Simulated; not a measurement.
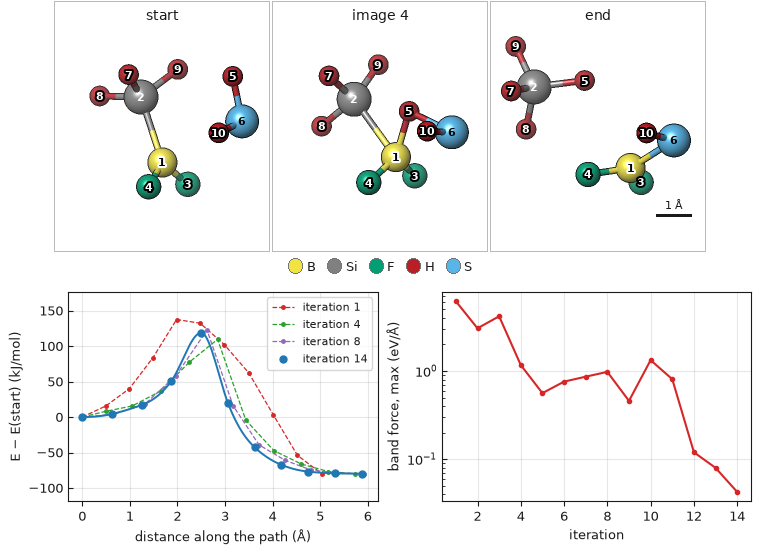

NEB run on BSiH$_{5}$SF$_{2}$, made up of BSiH3F2 and H₂S. Images are numbered from 0 (start) to 10 (end). The plot follows the band through its iterations. The picture is a ball-and-stick view, seen from a free direction.

All numbers below come from an electronic-structure code, RKS PBE0-D4/6-31G*. Set-up: 9 movable images; climbing image; force threshold 0.05 eV/Å; iteration limit 60; starting path through a guess of the saddle point.

> Did the band converge, and can the barrier be trusted?

The result is final at these settings. The band converged in 14 iterations. The largest component of the band force went from 6.2 to 0.043 eV/Å. The climbing image converged on the top of the path. Its vibrational analysis gives one imaginary mode (958i cm⁻¹), as a transition state must have. The first iteration put the highest image at 137.6 kJ/mol. Forward barrier 118.9 kJ/mol, backward barrier 198.8 kJ/mol, with image 4 at the top; the reaction energy is −79.9 kJ/mol.

Limits of the set-up: the start holds two separate molecules, 3.2 Å apart at their closest, whose relative position is a soft coordinate.

Wall-clock times: PBE0-D4/6-31G* vibrational analysis, 78 s; PBE0-D4/6-31G* path search (10 atoms), 4 min. They ran on 2 threads of Intel Xeon Platinum 8488C (Sapphire Rapids). Each time covers all that its run computed. The hosts were shared, and the program was a development build.
